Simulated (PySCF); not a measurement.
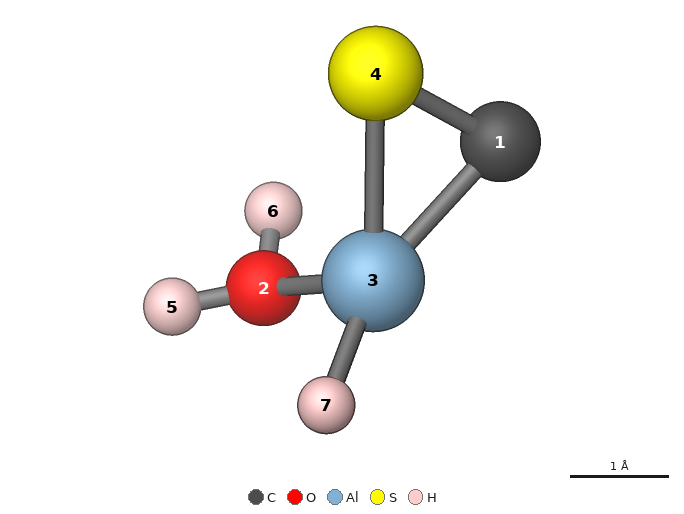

The geometry was computed by an optimisation with PBE0-D4/def2-TZVP. No frequency run is at hand to confirm it as a minimum.

Give the bond lengths.

```json
{"bond": "C1–Al3", "length (Å)": "1.975"}
{"bond": "C1–S4", "length (Å)": "1.719"}
{"bond": "O2–Al3", "length (Å)": "1.977"}
{"bond": "O2–H5", "length (Å)": "0.964"}
{"bond": "O2–H6", "length (Å)": "0.966"}
{"bond": "Al3–S4", "length (Å)": "2.192"}
{"bond": "Al3–H7", "length (Å)": "1.572"}
```

The PBE0-D4/def2-TZVP run behind this (7 atoms in its input) took 2.6 min on 2 threads of AMD EPYC 7B13. The host was shared with other jobs.
